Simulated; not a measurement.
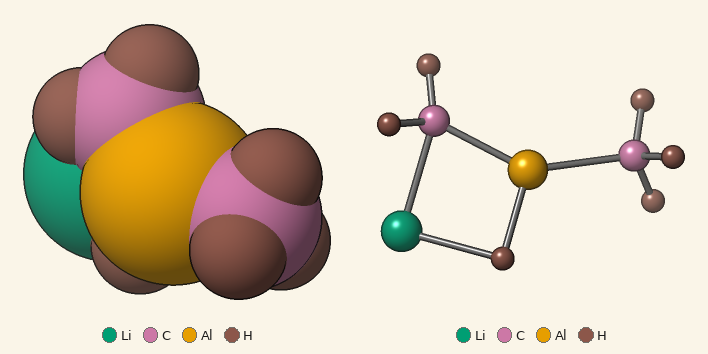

Both panels show the same species.

> Give the formula.

C2H6AlLi, 10 atoms: 2 carbon, 6 hydrogen, 1 aluminium and 1 lithium.

> How many sets of symmetry-equivalent atoms are there?

10: 1 Li, 1 C, 1 Al, 1 C, 1 H, 1 H, 1 H, 1 H, 1 H, 1 H.

> What is the point group of this geometry?

C1.

More results for the same structure follow; atom numbers are the same in all pictures, views and colours differ. The geometry was computed by an optimisation with PBE0-D4/def2-TZVP. No frequency run is at hand to confirm it as a minimum.

## Shape

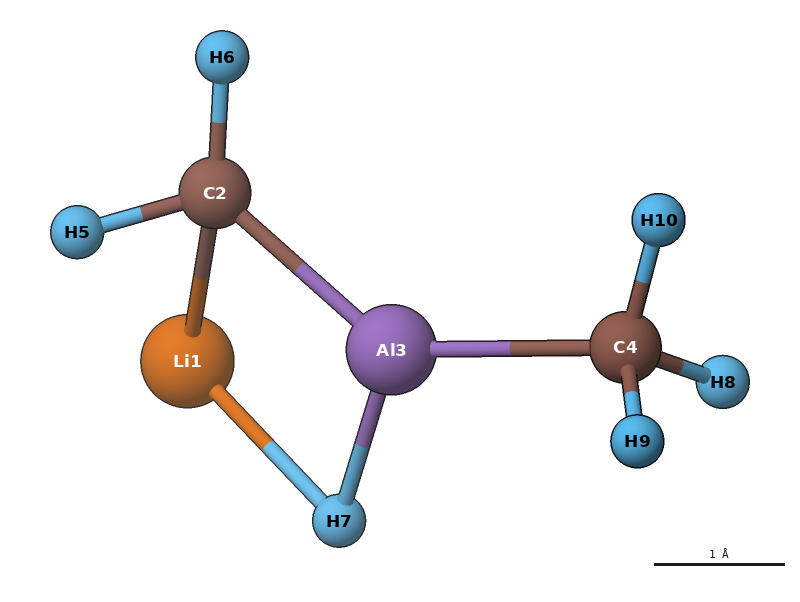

The atoms are numbered. No frequency run is at hand to confirm it as a minimum.

What are the angles C2–Li1–H7, Li1–C2–Al3, Li1–C2–H5, Li1–C2–H6, Al3–C2–H5, Al3–C2–H6, C2–Al3–C4, C2–Al3–H7, C4–Al3–H7, Al3–C4–H8, Al3–C4–H9, Al3–C4–H10, Li1–H7–Al3?

```csv
angle,degrees
C2–Li1–H7,89.2
Li1–C2–Al3,78.7
Li1–C2–H5,74.8
Li1–C2–H6,146.5
Al3–C2–H5,121.3
Al3–C2–H6,122.3
C2–Al3–C4,138.3
C2–Al3–H7,103.0
C4–Al3–H7,116.5
Al3–C4–H8,111.7
Al3–C4–H9,110.9
Al3–C4–H10,111.5
Li1–H7–Al3,85.3
```

## Electronic properties

No frequency run is at hand to confirm it as a minimum. Properties computed with RHF-CCSD(T), frozen core/def2-TZVPP.

> Estimate the T1 diagnostic.

0.012.

## Charges

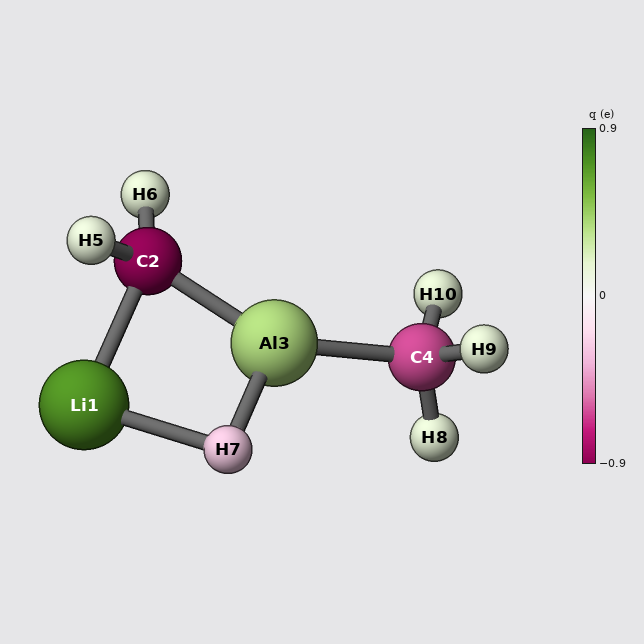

Atoms are coloured by their Mulliken charges. No frequency run is at hand to confirm it as a minimum. Method: RKS PBE0-D4/def2-TZVP.

> Which atom carries the highest charge (most positive or least negative)?

Li1 (0.69 e).

> And the lowest?

C2 (−0.87 e).

List the Mulliken charges.

| atom | value (e) |
| --- | --- |
| Li1 | 0.69 |
| C2 | −0.87 |
| Al3 | 0.37 |
| C4 | −0.61 |
| H5 | 0.13 |
| H6 | 0.13 |
| H7 | −0.26 |
| H8 | 0.14 |
| H9 | 0.14 |
| H10 | 0.14 |

## Dipole moment

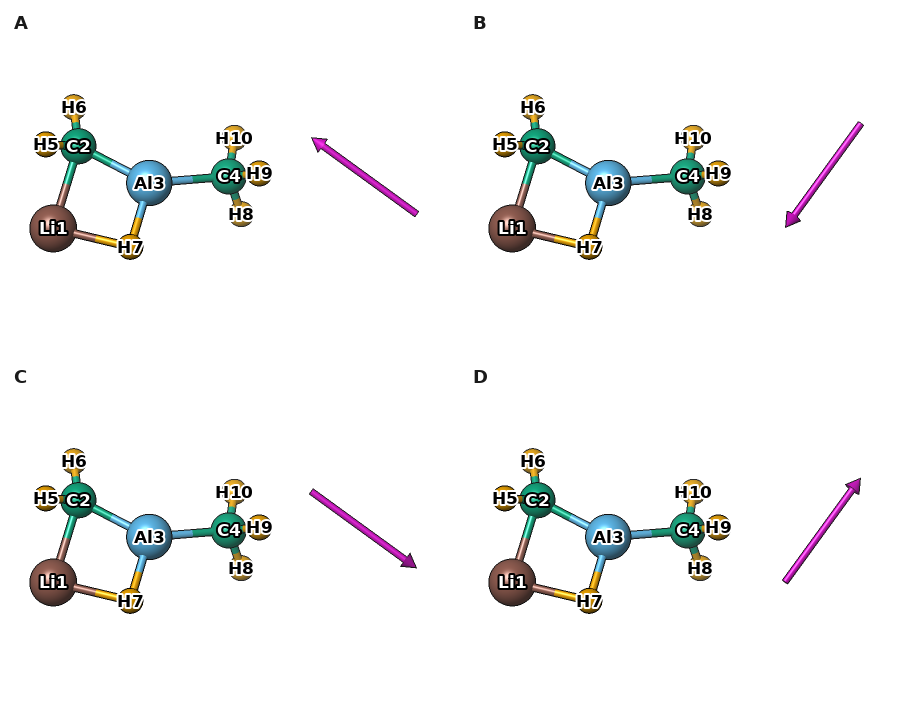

The same molecule four times, each with an arrow. No frequency run is at hand to confirm it as a minimum. Properties computed with RKS PBE0-D4/def2-TZVP.

> Which arrow points along the dipole moment, from the negative to the positive end?

B. The dipole moment is 3.71 D; it points from the side of H10 to the side of Li1 (the outermost atoms at the two ends).

Mulliken values depend strongly on the basis set and can even reverse the polarity of a bond.

Wall times with 10 atoms in the input: PBE0-D4/def2-TZVP, 26 s; CCSD(T)/def2-TZVPP, 64 s. They ran on 2 threads of Arm Neoverse V2. Launch command: `dft run in.yaml --threads 2 --pin off --events-out ev --progress --plain --max-ram 4352MiB`. The times give a sense of scale, and aren't a controlled comparison. The hosts were shared, so the times are rough. The program was a development build.
